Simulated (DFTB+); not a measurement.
## Geometry relaxation, with input and output: C2H7GeS2 (charge −1) (part 1 of 5)

The run: geometry relaxation of C2H7GeS2, charge −1, SMILES [S-]CC[S][GeH3]. Method and program: GFN2-xTB, R-SCC, dispersion built in (DFTB+ 25.1).

The run did not end well. The geometry comes from this level: GFN2-xTB.

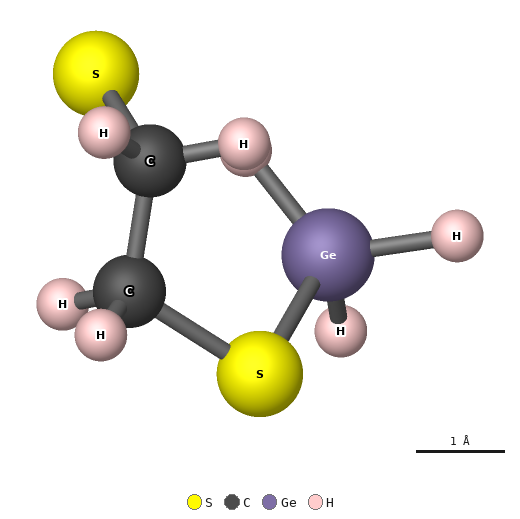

**Figure 1.** The structure as given in the input (ball-and-stick view, seen at a tilt). Sticks mark near contacts.

Input file (dftb_in.hsd):
```
Geometry = GenFormat {
  12 C
  S C Ge H
     1  1      0.782250      2.120930      0.076360
     2  2      0.328750      0.767240      1.184080
     3  2     -1.049140      0.203480      0.853350
     4  1     -1.027600     -1.393420     -0.045360
     5  3      0.495630     -0.923770     -1.593540
     6  4      0.332840      1.155240      2.209720
     7  4      1.086370     -0.029590      1.127230
     8  4     -1.621300     -0.014960      1.759360
     9  4     -1.610680      0.916630      0.248940
    10  4      0.967780      0.502380     -1.358780
    11  4     -0.181200     -1.223970     -2.929910
    12  4      1.496290     -2.080200     -1.531440
}
Driver = GeometryOptimisation {
  Optimiser = Rational {}
  MaxSteps = 200
  Convergence = {
    GradElem = 1e-05
  }
  AppendGeometries = Yes
}
Hamiltonian = xTB {
  Method = "GFN2-xTB"
  Charge = -1
  SCCTolerance = 1e-08
}
Analysis = {
  PrintForces = Yes
}
Options = {
  WriteResultsTag = Yes
}
ParserOptions = {
  ParserVersion = 14
}
```

Hardware: 1 thread of Intel Xeon (Granite Rapids), 32 GiB of memory available, shared host.

Launched with:
```bash
dftb+ > output.log
```

The program's output:
```
|  DFTB+ development version (commit: a23bfb2)

Reading input file 'dftb_in.hsd'
Parser version: 14

--------------------------------------------------------------------------------

Processed input in HSD format written to 'dftb_pin.hsd'

Starting initialization...
--------------------------------------------------------------------------------
WARNING!
-> Dipole printed for a charged system : origin dependent quantity
OpenMP threads:              1
Chosen random seed:          319623157
Current stacksize:           unlimited
Mode:                        Geometry optimisation relaxation
Self consistent charges:     Yes
SCC-tolerance:                 0.100000E-07
Max. scc iterations:                    100
Shell resolved Hubbard:      Yes
Spin polarisation:           No
Nr. of up electrons:            16.000000
Nr. of down electrons:          16.000000
Periodic boundaries:         No
Electronic solver:           Relatively robust
Mixer:                       Broyden mixer
Mixing parameter:                  0.200000
Nr. of chrg. vec. in memory:            100
Max. SCC-cycles:                        100
Max. nr. of geometry steps:             200
tblite library version:      0.3.0
-> parametrization:          GFN2-xTB
-> repulsion:                Yes
-> dispersion:               Yes
-> halogen bonding:          No
-> electrostatics:           Yes
   -> isotropic:             Yes
   -> anisotropic:           Yes
   -> third-order:           Yes
Electronic temperature:              0.950045E-03 H      0.258520E-01 eV
Initial charges:             Set automatically (system chrg:  -0.100E+01)
Included shells:             S:  s, p, d
                             C:  s, p
                            Ge:  s, p, d
                             H:  s
Extra options:
                             Mulliken analysis
                             Force calculation
Force type                   original

--------------------------------------------------------------------------------

***  Geometry step: 0

 iSCC Total electronic   Diff electronic      SCC error
    1   -0.16363434E+02    0.00000000E+00    0.15515223E+01
    2   -0.16582507E+02   -0.16363434E+02    0.74205317E+00
    3   -0.16609876E+02   -0.21907265E+00    0.49036784E+00
    4   -0.16605762E+02   -0.27368812E-01    0.37774659E+00
    5   -0.16603747E+02    0.41138567E-02    0.18127625E+00
    6   -0.16603172E+02    0.20147726E-02    0.53481814E-01
    7   -0.16603382E+02    0.57472624E-03    0.21761402E-01
    8   -0.16603738E+02   -0.20934356E-03    0.69545249E-02
    9   -0.16603937E+02   -0.35642822E-03    0.46071573E-02
   10   -0.16603995E+02   -0.19871670E-03    0.23098562E-02
   11   -0.16603978E+02   -0.58133030E-04    0.40793066E-03
   12   -0.16603981E+02    0.16774344E-04    0.31382777E-03
   13   -0.16603979E+02   -0.22837918E-05    0.17731585E-03
   14   -0.16603978E+02    0.18372913E-05    0.37010723E-04
   15   -0.16603978E+02    0.61714688E-06    0.11690922E-04
   16   -0.16603978E+02    0.37532416E-06    0.79841733E-05
   17   -0.16603978E+02    0.92764630E-07    0.25687180E-05
   18   -0.16603978E+02    0.22035227E-07    0.49436541E-06
   19   -0.16603978E+02   -0.27912218E-07    0.22207492E-06
   20   -0.16603978E+02    0.96739896E-08    0.69219979E-07
   21   -0.16603978E+02   -0.16388135E-08    0.11305112E-07
   22   -0.16603978E+02    0.78369311E-09    0.86048567E-08

Total Energy:                      -16.5027445514 H         -449.0625 eV
Extrapolated to 0K:                -16.5027445514 H         -449.0625 eV
Total Mermin free energy:          -16.5027445514 H         -449.0625 eV
Force related energy:              -16.5027445514 H         -449.0625 eV

total energy  -1.6502745E+01 H       energy change -1.6502745E+01 H
gradient norm  5.1492828E-04 H/a0    max. gradient  2.0590961E-04 H/a0
step length    0.0000000E+00 a0      max. step      0.0000000E+00 a0

--------------------------------------------------------------------------------

***  Geometry step: 1

 iSCC Total electronic   Diff electronic      SCC error
    1   -0.16603985E+02    0.00000000E+00    0.33206524E-03
    2   -0.16603985E+02   -0.76004811E-05    0.23146258E-03
    3   -0.16603985E+02    0.79192645E-07    0.86959449E-04
    4   -0.16603985E+02    0.99003376E-07    0.33208326E-04
    5   -0.16603985E+02   -0.11979431E-07    0.17701692E-04
    6   -0.16603985E+02    0.45027573E-07    0.97526506E-05
    7   -0.16603985E+02    0.71505795E-07    0.30428753E-05
    8   -0.16603985E+02   -0.21826565E-07    0.69415913E-06
    9   -0.16603985E+02   -0.43957620E-08    0.35200544E-06
   10   -0.16603985E+02    0.46321986E-08    0.15666849E-06
   11   -0.16603985E+02    0.12762769E-08    0.37229300E-07
   12   -0.16603985E+02   -0.11091039E-08    0.18563575E-07
   13   -0.16603985E+02   -0.22387781E-09    0.29658271E-08

Total Energy:                      -16.5027447811 H         -449.0625 eV
Extrapolated to 0K:                -16.5027447811 H         -449.0625 eV
Total Mermin free energy:          -16.5027447811 H         -449.0625 eV
Force related energy:              -16.5027447811 H         -449.0625 eV

total energy  -1.6502745E+01 H       energy change -2.2971575E-07 H
gradient norm  3.9005469E-04 H/a0    max. gradient  1.4164000E-04 H/a0
step length    5.1492828E-04 a0      max. step      2.0590961E-04 a0

--------------------------------------------------------------------------------

***  Geometry step: 2

 iSCC Total electronic   Diff electronic      SCC error
    1   -0.16603996E+02    0.00000000E+00    0.10777496E-02
    2   -0.16603996E+02   -0.11159360E-04    0.77509048E-03
    3   -0.16603995E+02    0.25622473E-06    0.27039573E-03
    4   -0.16603995E+02    0.48897776E-06    0.10381673E-03
    5   -0.16603995E+02    0.62393468E-07    0.54108690E-04
    6   -0.16603995E+02    0.10994314E-06    0.26903665E-04
    7   -0.16603995E+02    0.14235973E-06    0.99311312E-05
    8   -0.16603995E+02   -0.86290775E-07    0.22595841E-05
    9   -0.16603995E+02   -0.18354250E-07    0.16254505E-05
   10   -0.16603995E+02    0.78144033E-08    0.52897173E-06
   11   -0.16603995E+02    0.11557930E-07    0.20199316E-06
   12   -0.16603995E+02   -0.19269137E-08    0.61585995E-07
   13   -0.16603995E+02   -0.22915074E-08    0.99612036E-08

Total Energy:                      -16.5027451696 H         -449.0625 eV
Extrapolated to 0K:                -16.5027451696 H         -449.0625 eV
Total Mermin free energy:          -16.5027451696 H         -449.0625 eV
Force related energy:              -16.5027451696 H         -449.0625 eV

total energy  -1.6502745E+01 H       energy change -3.8852548E-07 H
gradient norm  2.9085009E-04 H/a0    max. gradient  1.5755749E-04 H/a0
step length    1.7168210E-03 a0      max. step      6.4932356E-04 a0

--------------------------------------------------------------------------------

***  Geometry step: 3

 iSCC Total electronic   Diff electronic      SCC error
    1   -0.16603991E+02    0.00000000E+00    0.89979485E-04
    2   -0.16603991E+02    0.37572285E-05    0.69724497E-04
    3   -0.16603991E+02    0.18629180E-07    0.16844540E-04
    4   -0.16603991E+02    0.53713197E-07    0.71756233E-05
    5   -0.16603991E+02    0.34146623E-08    0.12134927E-05
    6   -0.16603991E+02   -0.20155063E-07    0.49867836E-06
    7   -0.16603991E+02   -0.13981030E-07    0.18891252E-06
    8   -0.16603991E+02   -0.12420074E-08    0.48946755E-07
    9   -0.16603991E+02    0.12378152E-08    0.26005539E-07
   10   -0.16603991E+02   -0.61567462E-09    0.68801562E-08

Total Energy:                      -16.5027452316 H         -449.0625 eV
Extrapolated to 0K:                -16.5027452316 H         -449.0625 eV
Total Mermin free energy:          -16.5027452316 H         -449.0625 eV
Force related energy:              -16.5027452316 H         -449.0625 eV

total energy  -1.6502745E+01 H       energy change -6.1955582E-08 H
gradient norm  2.6848133E-04 H/a0    max. gradient  1.5425932E-04 H/a0
step length    2.3339869E-04 a0      max. step      1.3812936E-04 a0

--------------------------------------------------------------------------------

***  Geometry step: 4

 iSCC Total electronic   Diff electronic      SCC error
    1   -0.16603936E+02    0.00000000E+00    0.22967276E-02
    2   -0.16603936E+02    0.55169593E-04    0.18003923E-02
    3   -0.16603935E+02    0.56756834E-06    0.36872656E-03
    4   -0.16603935E+02    0.10855603E-05    0.23623365E-03
    5   -0.16603935E+02   -0.15795521E-06    0.28351201E-04
    6   -0.16603935E+02   -0.38815008E-06    0.15333959E-04
    7   -0.16603935E+02   -0.35936395E-07    0.65912200E-05
    8   -0.16603935E+02   -0.17334401E-07    0.17091486E-05
    9   -0.16603935E+02    0.90492662E-08    0.12267677E-05
   10   -0.16603935E+02    0.99524655E-09    0.38992914E-06
   11   -0.16603935E+02   -0.47906319E-08    0.15930295E-06
   12   -0.16603935E+02   -0.38555115E-08    0.33686042E-07
   13   -0.16603935E+02    0.11480097E-08    0.81072116E-08

Total Energy:                      -16.5027461308 H         -449.0626 eV
Extrapolated to 0K:                -16.5027461308 H         -449.0626 eV
Total Mermin free energy:          -16.5027461308 H         -449.0626 eV
Force related energy:              -16.5027461308 H         -449.0626 eV

total energy  -1.6502746E+01 H       energy change -8.9920337E-07 H
gradient norm  5.9630869E-04 H/a0    max. gradient  2.7133588E-04 H/a0
step length    5.7493245E-03 a0      max. step      3.4715841E-03 a0

--------------------------------------------------------------------------------

***  Geometry step: 5

 iSCC Total electronic   Diff electronic      SCC error
    1   -0.16603917E+02    0.00000000E+00    0.17112204E-02
    2   -0.16603917E+02    0.17931801E-04    0.13295960E-02
    3   -0.16603917E+02    0.37084446E-06    0.22638031E-03
    4   -0.16603917E+02    0.21095625E-06    0.12182590E-03
    5   -0.16603917E+02   -0.21453551E-06    0.22530015E-04
    6   -0.16603917E+02   -0.27876456E-06    0.10569692E-04
    7   -0.16603917E+02    0.15204475E-06    0.30572840E-05
    8   -0.16603917E+02    0.17553706E-07    0.89153632E-06
    9   -0.16603917E+02    0.11723234E-07    0.61401595E-06
   10   -0.16603917E+02   -0.13806769E-08    0.10152108E-06
   11   -0.16603917E+02   -0.54846403E-08    0.65925832E-07
   12   -0.16603917E+02   -0.24073188E-10    0.20445753E-07
   13   -0.16603917E+02    0.57971761E-09    0.58035617E-08

Total Energy:                      -16.5027466378 H         -449.0626 eV
Extrapolated to 0K:                -16.5027466378 H         -449.0626 eV
Total Mermin free energy:          -16.5027466378 H         -449.0626 eV
Force related energy:              -16.5027466378 H         -449.0626 eV

total energy  -1.6502747E+01 H       energy change -5.0705056E-07 H
gradient norm  7.1047220E-04 H/a0    max. gradient  3.0302649E-04 H/a0
step length    4.1646812E-03 a0      max. step      2.5364593E-03 a0

--------------------------------------------------------------------------------

***  Geometry step: 6

 iSCC Total electronic   Diff electronic      SCC error
    1   -0.16603904E+02    0.00000000E+00    0.40233673E-02
    2   -0.16603903E+02    0.13410642E-04    0.31043298E-02
    3   -0.16603903E+02    0.66928122E-06    0.50300475E-03
    4   -0.16603904E+02   -0.43866062E-06    0.21592392E-03
    5   -0.16603904E+02   -0.64394722E-06    0.56719773E-04
    6   -0.16603904E+02   -0.55028907E-06    0.22407782E-04
    7   -0.16603904E+02    0.50306169E-06    0.87191713E-05
    8   -0.16603904E+02    0.80983963E-07    0.23973305E-05
    9   -0.16603904E+02    0.22029774E-07    0.12722875E-05
   10   -0.16603904E+02    0.11693295E-08    0.36201197E-06
   11   -0.16603904E+02   -0.88208232E-08    0.12851553E-06
   12   -0.16603904E+02   -0.26439224E-08    0.24039736E-07
   13   -0.16603904E+02    0.56240523E-09    0.74851976E-08

Total Energy:                      -16.5027476533 H         -449.0626 eV
Extrapolated to 0K:                -16.5027476533 H         -449.0626 eV
Total Mermin free energy:          -16.5027476533 H         -449.0626 eV
Force related energy:              -16.5027476533 H         -449.0626 eV

total energy  -1.6502748E+01 H       energy change -1.0154727E-06 H
gradient norm  6.9501582E-04 H/a0    max. gradient  3.1477489E-04 H/a0
step length    9.9047169E-03 a0      max. step      5.9783874E-03 a0

--------------------------------------------------------------------------------

***  Geometry step: 7

 iSCC Total electronic   Diff electronic      SCC error
    1   -0.16603918E+02    0.00000000E+00    0.25200793E-02
    2   -0.16603918E+02   -0.14147340E-04    0.19263514E-02
    3   -0.16603919E+02    0.17704846E-06    0.30483641E-03
    4   -0.16603919E+02   -0.10302406E-05    0.13310930E-03
    5   -0.16603920E+02   -0.50224014E-06    0.39483526E-04
    6   -0.16603919E+02   -0.23832821E-06    0.17128235E-04
    7   -0.16603919E+02    0.37938431E-06    0.63081664E-05
    8   -0.16603919E+02    0.54855573E-07    0.14522384E-05
    9   -0.16603919E+02    0.22443949E-08    0.74837818E-06
   10   -0.16603919E+02   -0.17561703E-08    0.43946869E-06
   11   -0.16603919E+02   -0.42863597E-08    0.28965606E-06
   12   -0.16603919E+02   -0.32142147E-08    0.44782393E-07
   13   -0.16603919E+02    0.42119552E-09    0.12727932E-07
   14   -0.16603919E+02   -0.16032686E-09    0.22985229E-08

Total Energy:                      -16.5027483027 H         -449.0626 eV
Extrapolated to 0K:                -16.5027483027 H         -449.0626 eV
Total Mermin free energy:          -16.5027483027 H         -449.0626 eV
Force related energy:              -16.5027483027 H         -449.0626 eV

total energy  -1.6502748E+01 H       energy change -6.4938263E-07 H
gradient norm  5.9289829E-04 H/a0    max. gradient  2.2833051E-04 H/a0
step length    6.5979075E-03 a0      max. step      3.8505534E-03 a0

--------------------------------------------------------------------------------

***  Geometry step: 8

 iSCC Total electronic   Diff electronic      SCC error
    1   -0.16603947E+02    0.00000000E+00    0.45554151E-03
    2   -0.16603947E+02   -0.27863172E-04    0.38851742E-03
    3   -0.16603948E+02   -0.41796193E-06    0.18866361E-03
    4   -0.16603948E+02   -0.85349892E-06    0.44788386E-04
    5   -0.16603949E+02   -0.14910606E-06    0.19138034E-04
    6   -0.16603948E+02   -0.19505993E-07    0.10543039E-04
    7   -0.16603948E+02    0.14365160E-07    0.46625858E-05
    8   -0.16603949E+02   -0.56837379E-09    0.12132143E-05
    9   -0.16603949E+02   -0.12037756E-07    0.70601295E-06
   10   -0.16603949E+02   -0.71803647E-08    0.30328761E-06
   11   -0.16603949E+02   -0.24453577E-08    0.13832723E-06
   12   -0.16603949E+02    0.40127190E-09    0.27123750E-07
   13   -0.16603949E+02    0.73576345E-09    0.79386731E-08

Total Energy:                      -16.5027488403 H         -449.0626 eV
Extrapolated to 0K:                -16.5027488403 H         -449.0626 eV
Total Mermin free energy:          -16.5027488403 H         -449.0626 eV
Force related energy:              -16.5027488403 H         -449.0626 eV

total energy  -1.6502749E+01 H       energy change -5.3757924E-07 H
gradient norm  5.0890123E-04 H/a0    max. gradient  1.6672127E-04 H/a0
step length    1.3221334E-03 a0      max. step      5.1527863E-04 a0

--------------------------------------------------------------------------------

***  Geometry step: 9
```

The DFTB+ run behind this (12 atoms in its input) lasted 3.3 s of wall time on one thread of Intel Xeon 6975P-C (Granite Rapids). The machine was shared, so the time is rough.
